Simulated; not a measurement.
A correction line for r2SCAN-D4/def2-TZVPP: vertical ionisation energy

The vertical ionisation energy (cation less neutral) in eV of 8 molecular compounds of Zr: x at r2SCAN-D4/def2-TZVPP, y at CCSD(T)/def2-TZVPP. Shapes, held fixed at every level: PBE0-D4/def2-TZVP. Flexible molecules stand in one conformer, not always the lowest. Programs: an electronic-structure code.

| molecule | x (eV) | y (eV) |
| --- | --- | --- |
| C2H11FN2OSiZr (SMILES C[N](C)[Zr]([NH2])([F])[O][SiH3]) | 8.02 | 8.34 |
| CH6O3SeZr (SMILES C[Se][Zr]([OH])([OH])[OH]) | 8.02 | 8.08 |
| Zr(SeH)4 | 8.79 | 9.28 |
| Zr(CH3)3(OH) | 8.79 | 9.36 |
| C2H8ClNO2Zr (SMILES C[O][Zr]([NH2])([Cl])[O]C) | 8.82 | 9.31 |
| C3H8Cl3NZr (SMILES CC(C)[NH][Zr]([Cl])([Cl])[Cl]) | 9.12 | ? |
| Zr(SH)3Cl | 9.47 | 10.04 |
| CH3ClF2SZr (SMILES C[S][Zr]([F])([F])[Cl]) | 9.65 | 9.76 |

Fit y = c + s·x to the known rows and predict y for C3H8Cl3NZr.


1. Means of the 7 rows: x = 8.7943, y = 9.167.
2. Σ(Δx)² = 2.3886, Σ(Δx·Δy) = 2.5817, so the slope is 2.5817/2.3886 = 1.0808.
3. Intercept: 9.167 − (1.0808) × 8.7943 = -0.338. The largest residual of the fit is 0.33.
4. C3H8Cl3NZr: -0.338 + 1.0808 × 9.12 = 9.52 eV.

CCSD(T)/def2-TZVPP gives 9.50 eV, so the prediction is off by +0.02 eV, within the largest residual. Uncorrected, r2SCAN-D4/def2-TZVPP misses it by -0.38 eV, and the other rows by 0.37 on average. The line removes about 90 % of this miss. Left out in turn, the other rows are missed by 0.25 eV on average. Cations run unrestricted. For atoms past krypton def2 sets carry core potentials with scalar relativity. Relativity is left out for Se. Outer-core shells of Se, Zr are correlated, in sets that cover them unevenly.

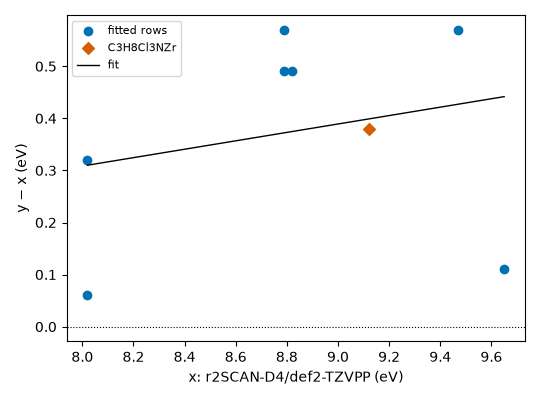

The correction y − x against x, with the fitted line and the withheld molecule.

Wall times with 8 to 19 atoms in the input: r2SCAN-D4/def2-TZVPP single point (8 runs), 2.8 to 13 s each on 2 to 4 threads, plus one NVIDIA H100 GPU for 7 of the runs; CCSD(T)/def2-TZVPP single point (8 runs), 8.5 to 31 s each on one NVIDIA H100 GPU, with 2 to 4 threads. They ran on 2 to 4 threads of AMD EPYC 7R13 (where recorded), plus one NVIDIA H100 GPU for 15 of the runs. The times give a sense of scale, and aren't a controlled comparison. Some hosts and some GPUs were shared, so the times are rough. The program was a development build.
